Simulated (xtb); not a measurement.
# One shape, several levels: CH8BNSn (SMILES CN[BH][SnH3])

Aim: a comparison of 3 runs (GFN-FF, GFN0-xTB, GFN1-xTB) of CH8BNSn. 

The results are computed with xtb 6.7.1.

5 further runs of the same task are left out: 5 set aside as unsound or not needed.

### Step 1. The molecule

CH8BNSn: 12 atoms, total charge 0, spin state singlet. SMILES: `CN[BH][SnH3]`. The shape was relaxed beforehand at GFN2-xTB. This is one conformer, not always the lowest.

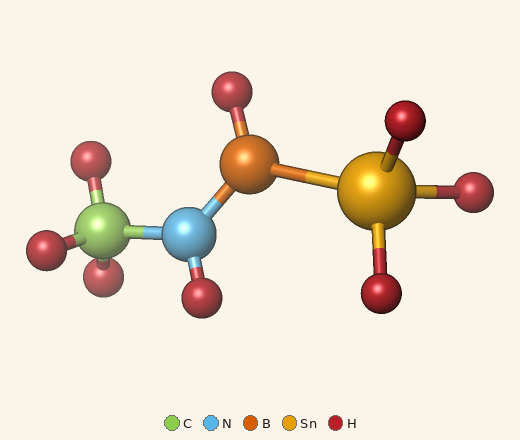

The structure, seen from a chosen angle (carbon green, nitrogen blue, boron orange, tin amber, hydrogen red).

### Step 2. Energy and gradient at GFN-FF (run 1)

.CHRG

```
0
```

.UHF

```
0
```

input.xyz

```xyz
12

C     -0.374970     2.143840     0.437380
N     -0.384040     0.712600     0.234690
B      0.651190    -0.074930    -0.185580
Sn     0.330500    -2.230700    -0.425480
H     -0.626410     2.386050     1.472610
H     -1.103450     2.627900    -0.217260
H      0.614960     2.533890     0.213390
H     -1.290130     0.315930     0.443100
H      1.682140     0.423570    -0.417160
H      0.257810    -2.820640    -1.982390
H      1.433000    -3.274850     0.257370
H     -1.113500    -2.797850     0.203330
```

Command:

```
$ xtb --gff --grad -- input.xyz > input.out
```

The program printed:

```text
* xtb version 6.7.1
[...]
         ::                     SUMMARY                     ::
         :::::::::::::::::::::::::::::::::::::::::::::::::::::
         :: total energy              -1.333351369040 Eh    ::
         :: gradient norm              0.018941552251 Eh/a0 ::
         ::.................................................::
         :: bond energy               -1.373896239659 Eh    ::
         :: angle energy               0.002409300219 Eh    ::
         :: torsion energy             0.000303641557 Eh    ::
         :: repulsion energy           0.064754667830 Eh    ::
         :: electrostat energy        -0.022385494303 Eh    ::
         :: dispersion energy         -0.004842018581 Eh    ::
         :: HB energy                  0.000000000000 Eh    ::
         :: XB energy                  0.000000000000 Eh    ::
         :: bonded atm energy          0.000304773898 Eh    ::
         :: external energy            0.000000000000 Eh    ::
         :: add. restraining           0.000000000000 Eh    ::
         :: total charge              -0.000000000000 e     ::
[...]
molecular dipole:
                 x           y           z       tot (Debye)
 q only:        0.018      -0.193      -0.036       0.502
           -------------------------------------------------
          | TOTAL ENERGY               -1.333351369040 Eh   |
          | GRADIENT NORM               0.018941552251 Eh/α |
           -------------------------------------------------
########################################################################
[WARNING] Runtime exception occurred
-1- gfnff_setup: Could not read topology file.
########################################################################
[...]
```

Standard error:

```text
normal termination of xtb
```

Wall time 0.022 s (1 thread of Intel Xeon 6975P-C (Granite Rapids), shared host).

### Step 3. Energy and forces at GFN0-xTB (run 2)

struc.xyz

```xyz
12
start
C     -0.374970     2.143840     0.437380
N     -0.384040     0.712600     0.234690
B      0.651190    -0.074930    -0.185580
Sn     0.330500    -2.230700    -0.425480
H     -0.626410     2.386050     1.472610
H     -1.103450     2.627900    -0.217260
H      0.614960     2.533890     0.213390
H     -1.290130     0.315930     0.443100
H      1.682140     0.423570    -0.417160
H      0.257810    -2.820640    -1.982390
H      1.433000    -3.274850     0.257370
H     -1.113500    -2.797850     0.203330
```

Command:

```
$ xtb struc.xyz --uhf 0 --gfn 0 --grad --parallel 1 > struc.out 2> xtb.err
```

The program printed:

```text
* xtb version 6.7.1
[...]
          :  # basis functions                  38          :
[...]
          :  # electrons                        24          :
[...]
 Zeroth order Hamiltonian       ...        0 min,  0.000 sec ( 10.521%)
[...]
         ::                     SUMMARY                     ::
         :::::::::::::::::::::::::::::::::::::::::::::::::::::
         :: total energy             -13.311736205580 Eh    ::
         :: gradient norm              0.032875873419 Eh/a0 ::
         :: HOMO-LUMO gap              5.119778341753 eV    ::
         ::.................................................::
         :: H0 energy                -13.390591101214 Eh    ::
         :: repulsion energy           0.161878989791 Eh    ::
         :: electrostat energy        -0.060597154080 Eh    ::
         :: -> Gsolv                   0.000000000000 Eh    ::
         ::    -> Gsasa                0.000000000000 Eh    ::
         ::    -> Gshift               0.000000000000 Eh    ::
         :: dispersion energy         -0.002626234923 Eh    ::
         :: short-range corr.         -0.019800705154 Eh    ::
         :: add. restraining           0.000000000000 Eh    ::
         :: total charge              -0.000000000000 e     ::
         :::::::::::::::::::::::::::::::::::::::::::::::::::::
[...]
        12        2.0000           -0.4392603             -11.9529 (HOMO)
        13                         -0.2511119              -6.8331 (LUMO)
[...]
          | TOTAL ENERGY              -13.311736205580 Eh   |
          | GRADIENT NORM               0.032875873419 Eh/α |
          | HOMO-LUMO GAP               5.119778341753 eV   |
           -------------------------------------------------
[...]
```

Standard error:

```text
normal termination of xtb
```

Wall time 0.03 s (1 thread of Intel Xeon 6975P-C (Granite Rapids), shared host).

### Step 4. Energy and gradient at GFN1-xTB (run 3)

input.xyz

```xyz
12
start
C     -0.37497000     2.14384000     0.43738000
N     -0.38404000     0.71260000     0.23469000
B      0.65119000    -0.07493000    -0.18558000
Sn     0.33050000    -2.23070000    -0.42548000
H     -0.62641000     2.38605000     1.47261000
H     -1.10345000     2.62790000    -0.21726000
H      0.61496000     2.53389000     0.21339000
H     -1.29013000     0.31593000     0.44310000
H      1.68214000     0.42357000    -0.41716000
H      0.25781000    -2.82064000    -1.98239000
H      1.43300000    -3.27485000     0.25737000
H     -1.11350000    -2.79785000     0.20333000
```

Command:

```
$ xtb input.xyz --json --grad --gfn1 | tee run.log
```

The program printed:

```text
* xtb version 6.7.1
[...]
          :  # basis functions                  38          :
[...]
          :  # electrons                        24          :
[...]
          :  Hamiltonian                  GFN1-xTB          :
[...]
          :  net charge                          0          :
          :  unpaired electrons                  0          :
[...]
   *** convergence criteria satisfied after 9 iterations ***
[...]
         ::                     SUMMARY                     ::
         :::::::::::::::::::::::::::::::::::::::::::::::::::::
         :: total energy             -13.528611073362 Eh    ::
         :: gradient norm              0.024758873653 Eh/a0 ::
         :: HOMO-LUMO gap              4.628510584395 eV    ::
         ::.................................................::
         :: SCC energy               -13.671040707933 Eh    ::
         :: -> electrostatic           0.013306078748 Eh    ::
         :: repulsion energy           0.145949564790 Eh    ::
         :: dispersion energy         -0.003519930218 Eh    ::
         :: halogen bond corr.         0.000000000000 Eh    ::
         :: add. restraining           0.000000000000 Eh    ::
         :: total charge               0.000000000000 e     ::
         :::::::::::::::::::::::::::::::::::::::::::::::::::::
[...]
        12        2.0000           -0.4140146             -11.2659 (HOMO)
        13                         -0.2439199              -6.6374 (LUMO)
[...]
          | TOTAL ENERGY              -13.528611073362 Eh   |
          | GRADIENT NORM               0.024758873653 Eh/α |
          | HOMO-LUMO GAP               4.628510584395 eV   |
           -------------------------------------------------
[...]
```

Standard error:

```text
normal termination of xtb
```

It took 0.034 s on 1 thread of Intel Xeon 6975P-C (Granite Rapids), shared host.

### Step 5. All runs side by side

```
run     level  energy (Eh)  dipole moment (D)  dispersion energy (kJ/mol)  largest force (eV/Å)  wall time
  1    GFN-FF    -1.333351               0.50                      -12.71                 0.598    0.022 s
  2  GFN0-xTB   -13.311736               5.35                       -6.90                 0.942     0.03 s
  3  GFN1-xTB   -13.528611               4.24                       -9.24                 0.852    0.034 s
```

### Step 6. Results

```
                       quantity         value
            run 3: total energy  -13.52861 Eh
           run 3: dipole moment        4.24 D
             run 3: HOMO energy     -11.27 eV
             run 3: LUMO energy      -6.64 eV
           run 3: HOMO–LUMO gap       4.63 eV
       run 3: dispersion energy  -9.24 kJ/mol
run 3: largest force on an atom    0.852 eV/Å
```

**Reading.** The dipole moment (its size) runs from 0.50 D (GFN-FF) to 5.35 D (GFN0-xTB). The two dipoles point in opposite directions. Force-field and semi-empirical energies have zeros of their own, so their totals don't compare. All runs together took 0.086 s, the longest 0.034 s.
